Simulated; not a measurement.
# NOF: a trial structure relaxed, part 2 of 3

Where does NOF go from the start given, TiGaNi type (P-62m, No. 189)?

DFT PBE, scalar-relativistic, plane waves, PAW. Earlier steps stand in the parts before.

## Step 3: The relaxation

input.yaml

```yaml
crystal:
  lattice:
    - [6.6788702973, 0.0, 0.0]
    - [-3.3394351486, 5.784071346, 0.0]
    - [0.0, 0.0, 3.1115009073]
  atoms:
    - { symbol: "N", position: [0.615, 0.0, 0.5], spin: 2.43 }
    - { symbol: "N", position: [0.385, 0.385, 0.5], spin: 2.43 }
    - { symbol: "N", position: [0.0, 0.615, 0.5], spin: 2.43 }
    - { symbol: O, position: [0.273, 0.0, 0.0], spin: 2.21 }
    - { symbol: O, position: [0.727, 0.727, 0.0], spin: 2.21 }
    - { symbol: O, position: [0.0, 0.273, 0.0], spin: 2.21 }
    - { symbol: F, position: [0.0, 0.0, 0.5], spin: 0.88 }
    - { symbol: F, position: [0.3333333333, 0.6666666667, 0.0], spin: 0.42 }
    - { symbol: F, position: [0.6666666667, 0.3333333333, 0.0], spin: 0.42 }
basis:
  ecutwfc: 420
kpoints:
  mp_grid: { grid: [6, 6, 12] }
hamiltonian:
  xc: pbe
scf:
  occupations: { method: gaussian, width: 0.1 }
output:
  forces: true
  stress: true
  eigenvalues: true
  populations: true
magnetization:
  spin_polarized: true
relax:
  adjacent_minimum: "off"
  f_tol: 0.01
  max_steps: 80
  cell: { stress_tol: 0.05 }
```

On the command line:

```
> dft run input.yaml --threads 1 --pin off --max-ram 2560MiB --backend cpu --events-out ev --progress --plain --runs-dir out
```

Log:

```text
Warning: RAYON_NUM_THREADS=1 ignored (pool sized by the plan → 1); use --threads N
Engine: dft, aarch64-unknown-linux-gnu
Pseudopotentials: kind: paw
Pseudopotential: N, paw, valence charge 5, recommended cutoff 420 eV (normal), N.paw
Pseudopotential: O, paw, valence charge 6, recommended cutoff 420 eV (normal), O.paw
Pseudopotential: F, paw, valence charge 7, recommended cutoff 420 eV (normal), F.paw
Functional definition: PBE
  parameter kappa = 0.804
  parameter beta = 0.06672455060314922
  exchange = pbe_x(kappa = kappa, mu = beta*pi^2/3)
  correlation = pbe_c(beta = beta)
Crystal: 9 atoms, lattice volume = 120.201 Å³
Basis set: ecut = 420 eV, 2351 PW (Γ), exchange–correlation on 90×90×48 points (8 copies of the dense FFT grid, shifted against one another)
Bands: 44, of which v1, the nominal top of the filled ones, is band 27 counted from 1 (26 counted from 0)
Symmetry: 12 space group operations
Space group: P-62m (ITA 189), of the structure as read, at distance tolerance 4.9e-5 Å
Magnetic group: BNS 189.221 (UNI 1451), of the structure as read, at distance tolerance 4.9e-5 Å
k-points: 49 of 432 (time reversal used)
Non-local potential: N, projectors of the file, l = 0: 2, l = 1: 2, l = 2: 1
Non-local potential: O, projectors of the file, l = 0: 2, l = 1: 2, l = 2: 1
Non-local potential: F, projectors of the file, l = 0: 2, l = 1: 2, l = 2: 1
PAW form: soft (Blöchl's): semilocal exchange-correlation on the pseudo side does not see the compensation charge
PAW one-centre angular grid: N, 110 points (default); XC on 64 Gauss nodes
PAW one-centre angular grid: O, 110 points (default); XC on 64 Gauss nodes
PAW one-centre angular grid: F, 110 points (default); XC on 64 Gauss nodes
Starting moments: Σ|m| = 15.64 μB on 9 of 9 sites
Initial wavefunctions: pseudopotential atomic-orbital guess
Functional: x = pbe(κ = 0.804, μ = 0.2195149727645171), c = pbe(β = 0.06672455060314922)
SCF iter   1: F=—  HF=-5240.490082 eV  |F-HF|=—  |Δ(HF+E_count)|=         —  Δρ=6.73e-2 (↑5.42e-2 ↓6.73e-2)  dr2=1.41e1  dr2_m=1.73e0  M=17.420 μB ∫|m|=17.420 μB  β_m=1.00  ethr=3.10e-3  ⟨swp⟩=5.8  Hψ=16598  notcnv=0  defer=65
preconditioner: auto → Kerker (q_TF=auto, 2.388 Å⁻¹)  [metal: Δε(μ)=0.003 eV  Ē_g=14.732 eV  σ=0.100 eV  W_gap=0.02  n_scr=32 (ndim 8)  ℏωp=24.9 eV  f_vac=0.000  D(μ)=7.34/eV (n_scr^D=74)]
spin=Collinear: Kerker preconditioning applied to the charge; magnetization (m = ρ↑ − ρ↓) channel mixes plain (no charge-response kernel on spin).
SCF iter   2: F=—  HF=-5238.557619 eV  |F-HF|=—  |Δ(HF+E_count)|=    1.93e0  Δρ=2.87e-2 (↑2.73e-2 ↓2.87e-2)  dr2=2.27e0  dr2_m=5.31e-1  M=16.737 μB ∫|m|=16.747 μB  β_m=0.30  ethr=3.10e-3  ⟨swp⟩=2.3  Hψ=8632  notcnv=0  defer=523
SCF iter   3: F=—  HF=-5238.761324 eV  |F-HF|=—  |Δ(HF+E_count)|=   2.04e-1  Δρ=2.89e-2 (↑2.62e-2 ↓2.89e-2)  dr2=1.25e0  dr2_m=4.89e-1  M=14.710 μB ∫|m|=14.748 μB  β_m=0.30  ethr=3.10e-3  ⟨swp⟩=2.0  Hψ=4856  notcnv=0  defer=523
SCF iter   4: F=—  HF=-5238.880314 eV  |F-HF|=—  |Δ(HF+E_count)|=   1.19e-1  Δρ=1.35e-2 (↑1.32e-2 ↓1.35e-2)  dr2=1.13e-1  dr2_m=1.52e-1  M=15.374 μB ∫|m|=15.401 μB  β_m=0.30  ethr=2.31e-3  ⟨swp⟩=1.9  Hψ=5471  notcnv=0  defer=524
SCF iter   5: F=—  HF=-5238.956825 eV  |F-HF|=—  |Δ(HF+E_count)|=   7.65e-2  Δρ=9.75e-3 (↑9.75e-3 ↓9.60e-3)  dr2=7.52e-2  dr2_m=8.62e-2  M=15.438 μB ∫|m|=15.466 μB  β_m=0.30  ethr=2.10e-4  ⟨swp⟩=1.5  Hψ=4232  notcnv=0  defer=523
SCF iter   6: F=—  HF=-5238.990745 eV  |F-HF|=—  |Δ(HF+E_count)|=   3.39e-2  Δρ=7.51e-3 (↑7.51e-3 ↓6.50e-3)  dr2=2.45e-2  dr2_m=5.04e-2  M=15.312 μB ∫|m|=15.345 μB  β_m=0.30  ethr=1.39e-4  ⟨swp⟩=2.1  Hψ=5959  notcnv=0  defer=523
SCF iter   7: F=—  HF=-5239.018997 eV  |F-HF|=—  |Δ(HF+E_count)|=   2.83e-2  Δρ=8.64e-3 (↑8.54e-3 ↓8.64e-3)  dr2=1.05e-1  dr2_m=6.26e-2  M=14.955 μB ∫|m|=15.001 μB  β_m=0.30  ethr=4.54e-5  ⟨swp⟩=2.2  Hψ=4998  notcnv=0  defer=523
Mixer restart at iter 7: flushing history
spin-set hold released at iteration 7 (site moments contracting): the magnetisation degrees of freedom join the quasi-Newton model from the next iteration; the mixer history was flushed
SCF iter   8: F=—  HF=-5239.029322 eV  |F-HF|=—  |Δ(HF+E_count)|=   1.03e-2  Δρ=6.72e-3 (↑3.92e-3 ↓6.72e-3)  dr2=5.92e-2  dr2_m=2.28e-2  M=15.384 μB ∫|m|=15.418 μB  β_m=0.30  ethr=4.54e-5  ⟨swp⟩=2.7  Hψ=6617  notcnv=0  defer=523
SCF iter   9: F=—  HF=-5239.032023 eV  |F-HF|=—  |Δ(HF+E_count)|=   2.70e-3  Δρ=4.68e-3 (↑4.68e-3 ↓3.88e-3)  dr2=1.53e-2  dr2_m=1.71e-2  M=15.115 μB ∫|m|=15.161 μB  β_m=0.38  ethr=4.54e-5  ⟨swp⟩=1.0  Hψ=4649  notcnv=0  defer=523
SCF iter  10: F=—  HF=-5239.039685 eV  |F-HF|=—  |Δ(HF+E_count)|=   7.66e-3  Δρ=3.58e-3 (↑2.16e-3 ↓3.58e-3)  dr2=8.66e-3  dr2_m=7.61e-3  M=15.135 μB ∫|m|=15.184 μB  β_m=0.33  ethr=2.84e-5  ⟨swp⟩=1.5  Hψ=4388  notcnv=0  defer=523
SCF iter  11: F=—  HF=-5239.041558 eV  |F-HF|=—  |Δ(HF+E_count)|=   1.87e-3  Δρ=1.00e-3 (↑8.52e-4 ↓1.00e-3)  dr2=5.91e-4  dr2_m=7.27e-4  M=15.153 μB ∫|m|=15.208 μB  β_m=0.67  ethr=1.60e-5  ⟨swp⟩=2.1  Hψ=5320  notcnv=0  defer=523
SCF iter  12: F=—  HF=-5239.042040 eV  |F-HF|=—  |Δ(HF+E_count)|=   4.82e-4  Δρ=3.22e-4 (↑2.40e-4 ↓3.22e-4)  dr2=1.26e-4  dr2_m=4.48e-5  M=15.155 μB ∫|m|=15.213 μB  β_m=0.74  ethr=1.09e-6  ⟨swp⟩=2.1  Hψ=6239  notcnv=0  defer=523
SCF iter  13: F=—  HF=-5239.042123 eV  |F-HF|=—  |Δ(HF+E_count)|=   8.39e-5  Δρ=5.04e-4 (↑2.46e-4 ↓5.04e-4)  dr2=5.24e-4  dr2_m=5.72e-5  M=15.143 μB ∫|m|=15.201 μB  β_m=0.54  ethr=2.34e-7  ⟨swp⟩=2.0  Hψ=6178  notcnv=0  defer=523  recentre
SCF iter  14: F=—  HF=-5239.042073 eV  |F-HF|=—  |Δ(HF+E_count)|=   5.06e-5  Δρ=1.13e-4 (↑7.74e-5 ↓1.13e-4)  dr2=1.45e-5  dr2_m=5.84e-6  M=15.145 μB ∫|m|=15.204 μB  β_m=0.77  ethr=2.34e-7  ⟨swp⟩=2.1  Hψ=5758  notcnv=0  defer=523
SCF iter  15: F=—  HF=-5239.042098 eV  |F-HF|=—  |Δ(HF+E_count)|=   2.50e-5  Δρ=4.90e-5 (↑2.40e-5 ↓4.90e-5)  dr2=2.58e-6  dr2_m=1.01e-6  M=15.146 μB ∫|m|=15.205 μB  β_m=0.88  ethr=2.68e-8  ⟨swp⟩=2.3  Hψ=6181  notcnv=0  defer=523
SCF iter  16: F=—  HF=-5239.042098 eV  |F-HF|=—  |Δ(HF+E_count)|=   5.47e-7  Δρ=2.33e-5 (↑7.28e-6 ↓2.33e-5)  dr2=9.47e-7  dr2_m=1.42e-7  M=15.145 μB ∫|m|=15.204 μB  β_m=0.94  ethr=4.78e-9  ⟨swp⟩=1.9  Hψ=5112  notcnv=0  defer=523
iter 17 did not close the SCF: its close was put off until two iterations running show no level that it waits for move by more than its bar (scf_convergence_deferred on its scf_iter line)
SCF iter  17: F=-5239.042098 eV  HF=-5239.042098 eV  |F-HF|=2.60e-8  |Δ(HF+E_count)|=   1.93e-8  Δρ=3.70e-6 (↑2.55e-6 ↓3.70e-6)  dr2=3.91e-8  dr2_m=3.95e-9  M=15.146 μB ∫|m|=15.204 μB  β_m=0.97  ethr=1.85e-10  ⟨swp⟩=9.3  Hψ=18792  notcnv=0
iter 18 did not close the SCF: its close was put off until two iterations running show no level that it waits for move by more than its bar (scf_convergence_deferred on its scf_iter line)
SCF iter  18: F=-5239.042098 eV  HF=-5239.042098 eV  |F-HF|=1.73e-8  |Δ(HF+E_count)|=   2.36e-9  Δρ=3.03e-6 (↑1.51e-6 ↓3.03e-6)  dr2=2.18e-8  dr2_m=1.81e-9  M=15.146 μB ∫|m|=15.204 μB  β_m=0.88  ethr=7.24e-11  ⟨swp⟩=1.2  Hψ=11138  notcnv=0
SCF iter  19: F=-5239.042098 eV  HF=-5239.042098 eV  |F-HF|=5.97e-9  |Δ(HF+E_count)|=  8.63e-10  Δρ=1.33e-6 (↑1.16e-6 ↓1.33e-6)  dr2=7.44e-9  dr2_m=6.85e-10  M=15.146 μB ∫|m|=15.204 μB  ethr=4.03e-11  ⟨swp⟩=1.1  Hψ=8531  notcnv=0
SCF 1 converged in 19 iterations: F = -5239.042098 eV  dr2 = 7.44e-9
relax step   1: F+E_penalty+E_count = -5239.04209840 eV  Δ(F+E_penalty+E_count) = +0.000e0 eV  max|allowed force component| = 3.425e-1 eV/Å  Δτ_max = 0.0000 Å  P = -1.065 GPa  Ω = 120.201 Å³  (19 SCF iters, dr2 threshold 1.00e-7 eV, accepted)
[... from here on, the SCF cycles and remarks between the steps are left out ...]
relax step   2: F+E_penalty+E_count = -5239.27984003 eV  Δ(F+E_penalty+E_count) = -2.377e-1 eV  max|allowed force component| = 3.319e-1 eV/Å  Δτ_max = 0.1949 Å  P = -0.419 GPa  Ω = 117.809 Å³  energy of the carried Pulay correction = +1.322e-2 eV  (12 SCF iters, dr2 threshold 9.00e-7 eV, accepted)
relax step   3: F+E_penalty+E_count = -5239.50572633 eV  Δ(F+E_penalty+E_count) = -2.259e-1 eV  max|allowed force component| = 2.526e-1 eV/Å  Δτ_max = 0.1946 Å  P = +0.702 GPa  Ω = 115.140 Å³  energy of the carried Pulay correction = +2.829e-2 eV  (12 SCF iters, dr2 threshold 9.00e-7 eV, accepted)
relax step   4: F+E_penalty+E_count = -5239.64214328 eV  Δ(F+E_penalty+E_count) = -1.364e-1 eV  max|allowed force component| = 3.928e-2 eV/Å  Δτ_max = 0.1934 Å  P = +1.605 GPa  Ω = 117.795 Å³  energy of the carried Pulay correction = +1.329e-2 eV  (13 SCF iters, dr2 threshold 9.00e-7 eV, accepted)
relax step   5: F+E_penalty+E_count = -5239.58061839 eV  Δ(F+E_penalty+E_count) = +6.152e-2 eV  max|allowed force component| = 4.062e-1 eV/Å  Δτ_max = 0.1019 Å  P = -0.181 GPa  Ω = 126.074 Å³  energy of the carried Pulay correction = -3.137e-2 eV  (13 SCF iters, dr2 threshold 9.00e-7 eV, rejected (line search))
relax step   6: F+E_penalty+E_count = -5239.63183683 eV  Δ(F+E_penalty+E_count) = +1.031e-2 eV  max|allowed force component| = 2.180e-1 eV/Å  Δτ_max = 0.0402 Å  P = -0.528 GPa  Ω = 123.787 Å³  energy of the carried Pulay correction = -1.933e-2 eV  (17 SCF iters, accepted)
relax step   7: F+E_penalty+E_count = -5239.63191919 eV  Δ(F+E_penalty+E_count) = -8.236e-5 eV  max|allowed force component| = 5.826e-3 eV/Å  Δτ_max = 0.0454 Å  P = -0.066 GPa  Ω = 125.618 Å³  energy of the carried Pulay correction = -2.899e-2 eV  (9 SCF iters, dr2 threshold 9.00e-7 eV, accepted)
relax step   8: F+E_penalty+E_count = -5239.64194672 eV  Δ(F+E_penalty+E_count) = -1.003e-2 eV  max|allowed force component| = 1.319e-2 eV/Å  Δτ_max = 0.0054 Å  P = -0.048 GPa  Ω = 124.502 Å³  energy of the carried Pulay correction = -2.313e-2 eV  (9 SCF iters, dr2 threshold 5.77e-7 eV, accepted)
relax step   9: F+E_penalty+E_count = -5239.64228479 eV  Δ(F+E_penalty+E_count) = -3.381e-4 eV  max|allowed force component| = 1.061e-3 eV/Å  Δτ_max = 0.0015 Å  P = -0.002 GPa  Ω = 124.446 Å³  energy of the carried Pulay correction = -2.283e-2 eV  (9 SCF iters, dr2 threshold 1.09e-8 eV, accepted)
relax step  10: F+E_penalty+E_count = -5239.70837113 eV  Δ(F+E_penalty+E_count) = -6.609e-2 eV  max|allowed force component| = 5.315e-3 eV/Å  Δτ_max = 0.0000 Å  P = +0.728 GPa  Ω = 124.446 Å³  stress off target by 1.95e0 GPa  SCF on the basis re-selected at this cell (its energy is not comparable with the rows above)  (13 SCF iters)
relax step  11: F+E_penalty+E_count = -5239.72545437 eV  Δ(F+E_penalty+E_count) = -1.708e-2 eV  max|allowed force component| = 1.175e-2 eV/Å  Δτ_max = 0.0145 Å  P = +0.425 GPa  Ω = 125.371 Å³  energy of the carried Pulay correction = -4.010e-3 eV  (9 SCF iters, dr2 threshold 9.00e-7 eV, accepted)
relax step  12: F+E_penalty+E_count = -5239.71627836 eV  Δ(F+E_penalty+E_count) = +9.176e-3 eV  max|allowed force component| = 1.020e-2 eV/Å  Δτ_max = 0.0053 Å  P = -0.124 GPa  Ω = 127.576 Å³  energy of the carried Pulay correction = -1.636e-2 eV  (9 SCF iters, dr2 threshold 9.00e-7 eV, accepted)
relax step  13: F+E_penalty+E_count = -5239.71819521 eV  Δ(F+E_penalty+E_count) = -1.917e-3 eV  max|allowed force component| = 2.388e-3 eV/Å  Δτ_max = 0.0063 Å  P = +0.014 GPa  Ω = 127.399 Å³  energy of the carried Pulay correction = -1.553e-2 eV  (9 SCF iters, dr2 threshold 4.03e-7 eV, accepted)
relax step  14: F+E_penalty+E_count = -5239.73941585 eV  Δ(F+E_penalty+E_count) = -2.122e-2 eV  max|allowed force component| = 3.249e-3 eV/Å  Δτ_max = 0.0000 Å  P = +0.101 GPa  Ω = 127.399 Å³  stress off target by 4.56e-1 GPa  SCF on the basis re-selected at this cell (its energy is not comparable with the rows above)  (13 SCF iters)
relax step  15: F+E_penalty+E_count = -5239.74206483 eV  Δ(F+E_penalty+E_count) = -2.649e-3 eV  max|allowed force component| = 2.480e-3 eV/Å  Δτ_max = 0.0011 Å  P = +0.035 GPa  Ω = 127.343 Å³  energy of the carried Pulay correction = +7.663e-4 eV  (9 SCF iters, dr2 threshold 5.19e-7 eV, accepted)
relax step  16: F+E_penalty+E_count = -5239.74182534 eV  Δ(F+E_penalty+E_count) = +2.395e-4 eV  max|allowed force component| = 1.795e-4 eV/Å  Δτ_max = 0.0009 Å  P = +0.008 GPa  Ω = 127.413 Å³  energy of the carried Pulay correction = +4.835e-4 eV  (9 SCF iters, dr2 threshold 1.71e-8 eV, accepted)
relax step  17: F+E_penalty+E_count = -5239.74163401 eV  Δ(F+E_penalty+E_count) = +1.913e-4 eV  max|allowed force component| = 3.587e-4 eV/Å  Δτ_max = 0.0000 Å  P = +0.009 GPa  Ω = 127.413 Å³  stress off target by 1.11e-1 GPa  SCF on the basis re-selected at this cell (its energy is not comparable with the rows above)  (10 SCF iters)
relax step  18: F+E_penalty+E_count = -5239.74226110 eV  Δ(F+E_penalty+E_count) = -6.271e-4 eV  max|allowed force component| = 3.306e-5 eV/Å  Δτ_max = 0.0006 Å  P = -0.005 GPa  Ω = 127.351 Å³  energy of the carried Pulay correction = +4.691e-4 eV  (9 SCF iters, dr2 threshold 3.06e-8 eV, accepted)
relax step  19: F+E_penalty+E_count = -5239.74189232 eV  Δ(F+E_penalty+E_count) = +3.688e-4 eV  max|allowed force component| = 9.500e-5 eV/Å  Δτ_max = 0.0000 Å  P = -0.007 GPa  Ω = 127.351 Å³  stress off target by 2.46e-2 GPa  SCF on the basis re-selected at this cell (its energy is not comparable with the rows above)  (8 SCF iters)
basis re-selected at this cell: Δ(F+E_penalty+E_count) = +3.688e-4 eV, ΔP = -0.002 GPa vs the last step (what re-selecting the basis moved, of the pressure what is left beyond the Pulay correction that the steps carried, after the strain that the cell walked since its last selection, with what the two solves' SCF thresholds leave and, on support functions, any second-order correction that the steps lacked; it is no measure of the basis error at this ecutwfc). This SCF's stress stands 2.46e-2 GPa from its target on what of the cell is left free (relax.cell.stress_tol is 5.00e-2 GPa) and its largest allowed force component is 9.50e-5 eV/Å (relax.f_tol is 1.00e-2 eV/Å): within both
SCF converged after 8 iterations
Magnetization: 13.9044 μB (33.9522 up, 20.0478 down)
Absolute magnetization: 14.8344 μB (∫|ρ↑−ρ↓|, with the PAW one-centre terms)
Spin contamination: 0.4217 ħ² per cell (⟨S²⟩ above its minimum at these occupations)
Per-site moments (μB) at R_I (Å): [(2.2350203301158147, 1.0621438517386304), (2.2350203301158142, 1.0621438517386304), (2.235020330115814, 1.0621438517386304), (1.870649375334075, 0.8927702275971171), (1.8706493753340756, 0.8927702275971174), (1.8706493753340754, 0.8927702275971171), (0.8290997776840524, 0.8927702275971171), (-0.22681330240572928, 1.0621438517386304), (-0.22681330240573006, 1.0621438517386304)]
Free energy (F): -5239.741892 eV
Harris-Foulkes:  -5239.741892 eV  (|F-HF|=1.55e-11)
Internal energy: -5239.684455 eV  (E = F + TS)
E sigma→0 (E₀):  -5239.713174 eV
Entropy (-TS):   -0.057437 eV (-6.382 meV/atom)
Fermi energy:    -1.053275 eV
--- Per-component energies (eV) ---
  E_band       = -408.703586
  E_kinetic    = 1449.884882
  E_local      = -3701.927656  (includes V_loc(G=0)·N_el)
  E_nonlocal   = 519.922257
  E_hartree    = 1227.061838
  E_xc         = -612.313025
  E_vxc        = -779.009844  (∫ρ·V_xc dr)
  E_paw        = -1446.964012  (= ΣΔE_a)
  E_vpaw       = -351.709396  (= ΣTr[D̂ρ^β])
  E_aug_tail   = 0.012660  (compensation charges beyond the density's cutoff)
  E_ewald      = -2675.361399
  E_smearing   = -0.057437  (= −TS)
  E_closure    = -0.000000  (closes the sum)
  Σ components = -5239.741892   (vs F -5239.741892, Δ=0.00e0)
--- Forces (eV/Å), atoms counted from 1 ---
  atom   1  N      0.00002783    -0.00000000     0.00000000
  atom   2  N     -0.00001391    -0.00002410     0.00000000
  atom   3  N     -0.00001391     0.00002410     0.00000000
  atom   4  O      0.00009500    -0.00000000     0.00000000
  atom   5  O     -0.00004750    -0.00008227     0.00000000
  atom   6  O     -0.00004750     0.00008227     0.00000000
  atom   7  F      0.00000000    -0.00000000    -0.00000000
  atom   8  F     -0.00000000     0.00000000    -0.00000000
  atom   9  F      0.00000000     0.00000000     0.00000000
  max |Σ_I F_I| component: 7.28e-18 eV/Å
--- Stress (GPa, compression-positive) ---
       -0.022488      -0.000000      -0.000000
       -0.000000      -0.022488      -0.000000
       -0.000000      -0.000000       0.024625
  P = ⅓ Tr σ = -0.0068 GPa (-0.068 kbar)
--- Band table (eV; the first three rows and the last of 98) ---
  k-point 0 ↑: bands = ["-23.2227", "-21.1514", "-21.0716", "-19.0809", "-18.3795", "-18.3795", "-14.0312", "-13.9241", "-13.9241", "-6.3943", "-5.1025", "-4.9038", "-4.9038", "-3.7241", "-3.7241", "-3.5640", "-3.5640", "-3.3821", "-3.3821", "-3.2422", "-3.0784", "-2.4677", "-2.4677", "-2.2483", "-2.1798", "-2.1200", "-2.1200", "-1.9805", "-1.8379", "-1.8379", "-1.6942", "-1.4986", "-1.4986", "-0.9256", "-0.9256", "-0.7896", "9.3449", "12.9506", "12.9506", "13.1128", "13.1128", "13.4543", "13.7508", "14.1846"]
[... 3 lines left out ...]
--- Relaxed structure (15 steps of the walk, 14 accepted, 4 SCFs on fresh bases) ---
  F+E_penalty+E_count = -5239.74189232 eV   max|allowed force component| = 9.500e-5 eV/Å   (the final SCF, on the basis selected at the relaxed cell)
  cell:  # Å, volume = 127.3508 Å³
    - [6.474462466869994, -2.7983770519068072e-11, 5.172594870487612e-29]
    - [-3.237231233410762, 5.607048972172271, -1.0363960109600364e-17]
    - [5.625203785464413e-34, -5.575220178835231e-18, 3.5080315749885123]
  atoms:
    - { symbol: N, position: [0.5379233696458648, 1.5403619222465464e-17, 0.5] }
    - { symbol: N, position: [0.46207663035413504, 0.462076630354135, 0.5] }
    - { symbol: N, position: [2.4858085806264428e-19, 0.5379233696458648, 0.5] }
    - { symbol: O, position: [0.19583188743370683, 1.5409745192717175e-17, -1.3247550148843996e-29] }
    - { symbol: O, position: [0.804168112566293, 0.804168112566293, -2.654364539617173e-18] }
    - { symbol: O, position: [-2.7755575615628914e-17, 0.19583188743370672, 2.6543645396304216e-18] }
    - { symbol: F, position: [-7.182824020175028e-19, 1.050740066590968e-18, 0.5] }
    - { symbol: F, position: [0.3333333333333333, 0.6666666666666666, -3.851859888774472e-34] }
    - { symbol: F, position: [0.6666666666666666, 0.33333333333333326, 5.7777898331617076e-34] }
--- Löwdin populations: 9 sites ---
  site symbol       q [e]    m [muB]
     0      N      4.7993     2.4936
     1      N      4.7993     2.4936
     2      N      4.7993     2.4936
     3      O      5.9358     2.0319
     4      O      5.9358     2.0319
     5      O      5.9358     2.0319
     6      F      7.1779     0.8131
     7      F      7.2770    -0.2572
     8      F      7.2770    -0.2572
  spilling = 0.001165 (of n_electrons = 54.000000)
```

Run time: 20 min. Hardware: 1 thread of Arm Neoverse V1, shared host; peak memory 0.72 GiB.

Relaxation path:

| step | energy from step 1 (eV/cell) | largest force component (eV/Å) | pressure (GPa) | volume (Å³) |
| --- | --- | --- | --- | --- |
| 1 | 0.0000 | 0.3425 | -1.07 | 120.20 |
| 2 | -0.2377 | 0.3319 | -0.42 | 117.81 |
| 3 | -0.4636 | 0.2526 | 0.70 | 115.14 |
| 4 | -0.6000 | 0.0393 | 1.60 | 117.80 |
| 5 | -0.5385 | 0.4062 | -0.18 | 126.07 |
| 6 | -0.5897 | 0.2180 | -0.53 | 123.79 |
| 7 | -0.5898 | 0.0058 | -0.07 | 125.62 |
| 8 | -0.5998 | 0.0132 | -0.05 | 124.50 |
| 9 | -0.6002 | 0.0011 | 0.00 | 124.45 |
| 10 | -0.6663 | 0.0053 | 0.73 | 124.45 |
| 11 | -0.6834 | 0.0117 | 0.42 | 125.37 |
| 12 | -0.6742 | 0.0102 | -0.12 | 127.58 |
| 13 | -0.6761 | 0.0024 | 0.01 | 127.40 |
| 14 | -0.6973 | 0.0032 | 0.10 | 127.40 |
| 15 | -0.7000 | 0.0025 | 0.04 | 127.34 |
| 16 | -0.6997 | 0.0002 | 0.01 | 127.41 |
| 17 | -0.6995 | 0.0004 | 0.01 | 127.41 |
| 18 | -0.7002 | 0.0000 | -0.01 | 127.35 |
| 19 | -0.6998 | 0.0001 | -0.01 | 127.35 |

Step 1 is the start. Steps 10, 14, 17, 19 each repeat the geometry before them on a plane-wave basis chosen anew, so the energy can jump there without any move. Step 5 was tried and not accepted. The walk judges its steps with a correction for the finite basis (Pulay term) that this column leaves out, so accepted steps can climb here and lower ones be refused.

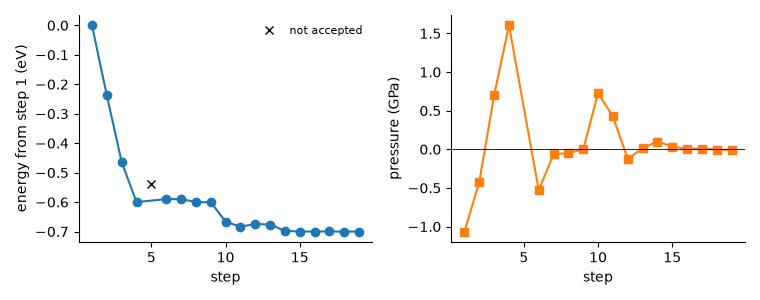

Energy and pressure along the relaxation.

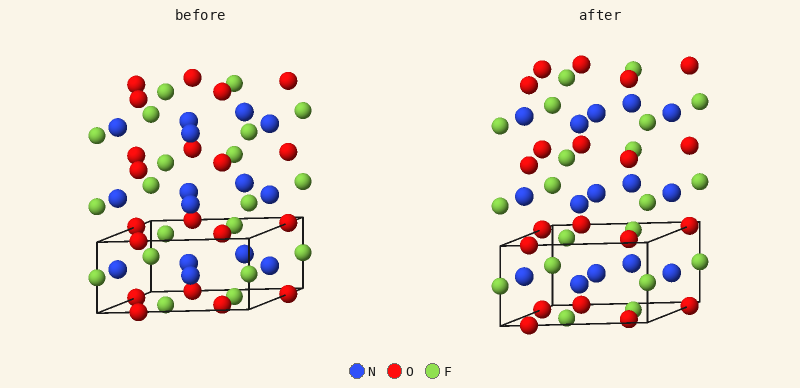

The structure before (left) and after (right) the relaxation, drawn at the same scale.

|  | before | after | change |
| --- | --- | --- | --- |
| a (Å) | 6.679 | 6.474 | -3.1 % |
| b (Å) | 6.679 | 6.474 | -3.1 % |
| c (Å) | 3.112 | 3.508 | +12.7 % |
| volume (Å³/atom) | 13.36 | 14.15 | +5.9 % |
| shortest distance (Å) | 2.397 | 2.164 | -9.7 % |
| space group (0.01 Å) | P-62m | P-62m | same |

Forces and stress were held to the start's 12 operations: a distortion of lower symmetry was not tested.

Site by site:

```
atom  moment in the atom's sphere (μB)  Löwdin electrons
  N1                              2.24              4.80
  N2                              2.24              4.80
  N3                              2.24              4.80
  O4                              1.87              5.94
  O5                              1.87              5.94
  O6                              1.87              5.94
  F7                              0.83              7.18
  F8                             -0.23              7.28
  F9                             -0.23              7.28
```

(Part 2 of 3 ends here.)
